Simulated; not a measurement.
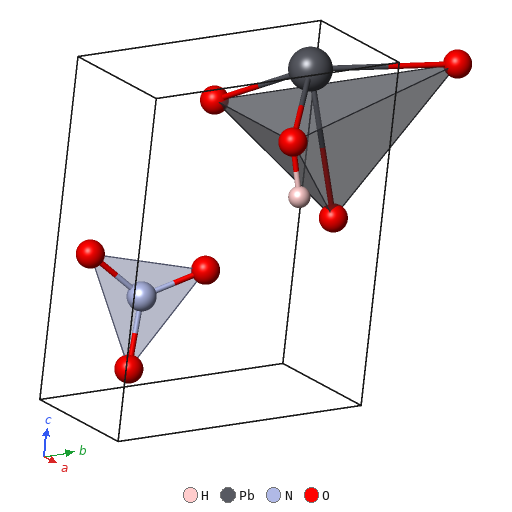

System: HPbNO₄, space group P1 (No. 1) (cell built by us, not taken from a database). The picture shows the cell.

Input of the run:
```
crystal:
  lattice:
    - [4.19923, 0.11117, 0.16817]
    - [1.916, 3.89132, 0.12568]
    - [1.76085, 1.25259, 6.37266]
  atoms:
    - { symbol: H, position: [0.89145, 0.68202, 0.62796] }
    - { symbol: Pb, position: [0.14426, 0.92872, 0.88352] }
    - { symbol: "N", position: [0.2567, 0.28861, 0.30171] }
    - { symbol: O, position: [0.83108, 0.65056, 0.78405] }
    - { symbol: O, position: [0.38694, 0.2238, 0.11295] }
    - { symbol: O, position: [0.31104, 0.03576, 0.45856] }
    - { symbol: O, position: [0.07726, 0.60633, 0.32275] }
kpoints:
  mp_grid: { grid: [5, 5, 4] }
scf:
  occupations: { method: fixed }
hamiltonian:
  xc: pbe
  pseudopotentials: { kind: all_electron, datasets: crystal }
output: {}
dielectric: {}
```

Launched with:
```bash
dft run input.yaml --threads 8 --pin off --max-ram 24576MiB --backend cpu --events-out ev --progress --plain --runs-dir out
```

Method: Born effective charges by linear response at the zone centre, in units of the proton charge, Cartesian axes of the given cell; all-electron DFT with PAW datasets made for the crystal, no spin polarisation. Level: PBE.

```csv
setting,value
k mesh,5×5×4
occupations,fixed
potentials,all electron PAW datasets made for the crystal
wave cutoff,1100 eV
density cutoff,4400 eV
```

Predict the mean Born effective charge of each atom. The cases: H; Pb; N; O 1; O 2; O 3; O 4.

The largest in size is that of Pb, 3.12 e, and the charges add up to 0.00 e. N is the most anisotropic: its diagonal components run from −0.10 to 3.48 e.

| atom | mean Born effective charge (e) | Born charge xx (e) | Born charge zz (e) |
| --- | --- | --- | --- |
| H | 0.42 | 0.135 | 0.811 |
| Pb | 3.12 | 3.234 | 2.999 |
| N | 2.13 | −0.105 | 3.479 |
| O 1 | −1.80 | −2.250 | −1.144 |
| O 2 | −1.46 | −0.656 | −2.470 |
| O 3 | −1.29 | −0.275 | −2.426 |
| O 4 | −1.12 | −0.083 | −1.249 |

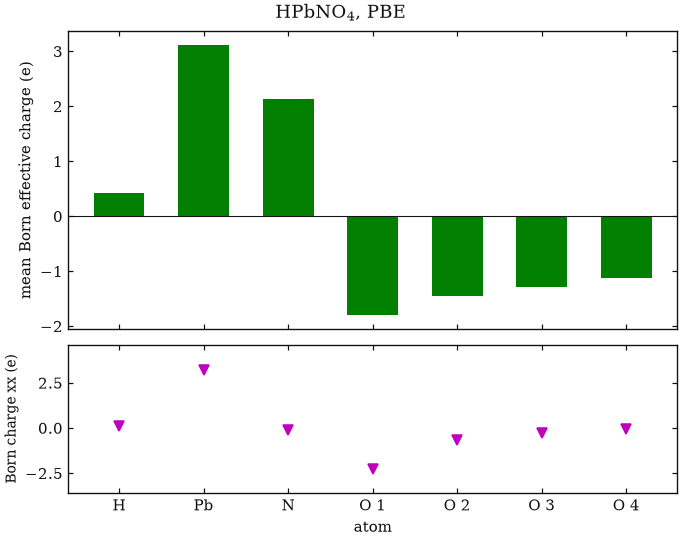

Caveats: spin-orbit coupling left out, heavy elements.

Time and hardware: the run behind this (7 atoms in its input) needed 1.8 min on 8 threads of Intel Xeon 6975P-C (Granite Rapids), with a peak memory of 3.3 GiB. The host was shared, so the time is rough. The program was a development build.
